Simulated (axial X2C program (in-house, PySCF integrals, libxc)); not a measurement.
# RfO: relativistic diatomic calculation

- system: RfO, single determinant with Ω = 0.
- method: PBE0, two-component X2C with atomic mean-field Coulomb and Gaunt terms, Rf dyall-cv3z, O dyall-av3z (cores contracted) (axial X2C program (in-house, PySCF integrals, libxc))

### Log
```
two-component X2C + atomic mean field  PBE0
basis functions 276  fitting functions 1246  grid points 5075
iter        total energy     max residual
   1     -38714.994652582     9.67e-05
   2     -38714.994652583     2.43e-06
converged
one-electron -52738.55722344  Coulomb 14451.49484951  exact exchange -153.74996078  xc functional -473.42023247  nuclear repulsion 246.79116563  atomic mean-field constant -47.55325103
```

### The points of the curve

```tsv
R (Å)	E (hartree)	dipole (D; origin at the first atom, positive when the second is positive)	highest filled (eV)	lowest empty (eV)
1.677	−38714.982612	−3.78	−6.09	−1.81
1.730	−38714.992107	−4.17	−6.18	−1.93
1.784	−38714.994653	−4.54	−6.26	−2.06
1.846	−38714.990946	−4.95	−6.34	−2.20
1.909	−38714.981910	−5.35	−6.42	−2.34
```

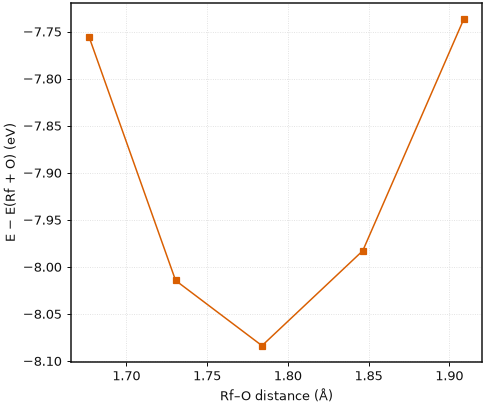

**Figure 1.** Energy at 5 bond lengths, for one set of occupations held fixed; the line joins the points. A polynomial of degree 3 through 5 points gives rₑ = 1.780 Å, ωₑ = 963.6 cm⁻¹ and Bₑ = 0.3524 cm⁻¹. The minimum lies 8.08 eV below Rf + O, each computed as one determinant at the same level.

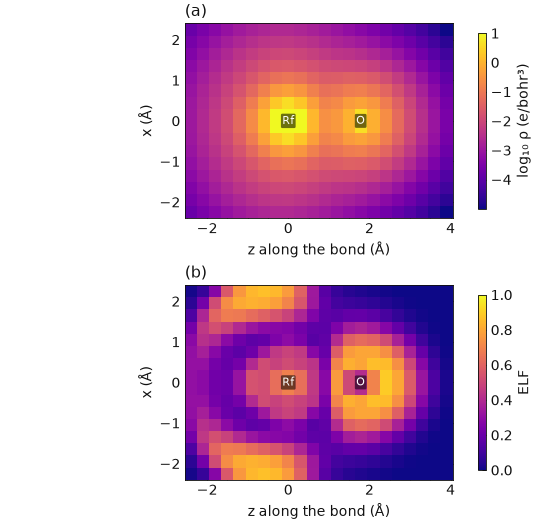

**Figure 2.** (a) electron density on a logarithmic scale; (b) electron localisation function, in a plane that holds the axis, at 1.78 Å, on points 0.3 Å apart (one half computed, the other mirrored); the structure near the nuclei is finer than these points.

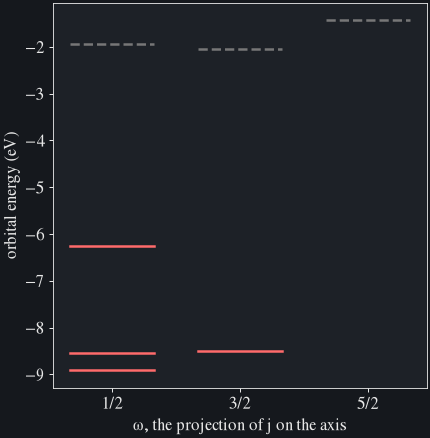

**Figure 3.** Orbital energies near the frontier at 1.78 Å, filled (solid) and empty (dashed); the Kramers partners at −ω are degenerate and not drawn. The highest filled spinor (1/2; 58 % Rf s, 18 % Rf d) lies at −6.26 eV, the lowest empty one (3/2; 96 % Rf d) at −2.06 eV.

### Input
```
{"zs": [104, 8], "q": 0, "bas": ["dyall-cv3z", "dyall-av3z"], "levels": ["PBE0", "HF", "B97-3"], "cc": true, "r0": 1.97, "thr": -1.0, "nmax": 90, "npts": 10, "nst": 2, "ntry": 6}
```

The line is the task of a batch: nuclear charges, charge, bases, the levels to run, a first guess of the distance and further settings. This report covers PBE0 with spin-orbit coupling. The log is that of the reference distance 1.784 Å, started from orbitals converged before.

The run was one of a batch that the task file lists, launched with:
```bash
python <driver script> task.json out
```

### Results in brief

```tsv
quantity	value
outcome	converged
bond length rₑ	1.780 Å
ωₑ	963.6 cm⁻¹
energy at the minimum	−38714.99466 hartree
depth below the fragments	8.08 eV
hardware	1 thread of Arm Neoverse V1, 24 GiB of memory available, shared host
wall time	15 s
peak memory	0.77 GiB
```

### Remarks

Caveats: 5 of the 10 points asked for were kept.
